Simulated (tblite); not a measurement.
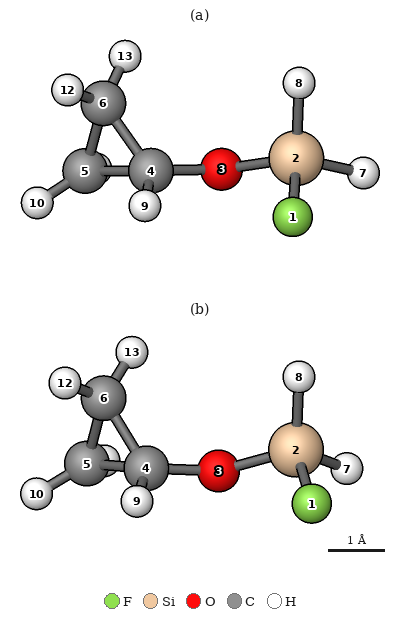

The structure of C3H7FOSi before (top) and after (bottom) a relaxation, at one scale.

Style: ball-and-stick. Shown at a tilt.

Method: tblite, GFN2-xTB geometry optimisation, gas phase. 

Q: What changed between the two?

A: After 65 geometry steps the energy has fallen by 5.61 kcal/mol. An H atom moves most after the best rigid fit: 0.39 Å. By element the largest moves are H 0.39 Å, F 0.37 Å, O 0.31 Å, C 0.12 Å, Si 0.05 Å. Near-neighbour distances that change, for instance: C–O 1.441 → 1.384 Å, O–Si 1.659 → 1.607 Å, H–Si 1.484 → 1.444 Å, C–C 1.510 → 1.495 Å. Bond angles that change, for instance: Si–O–C 118.1° → 133.3°, H–Si–H 110.4° → 119.7°, O–Si–H 110.1° → 101.2°.

The GFN2-xTB geometry optimisation behind this (13 atoms in its input) needed 0.16 s (wall time) on one thread of AMD EPYC 9R45, with a peak memory of 0.18 GiB. The host was shared with other jobs.
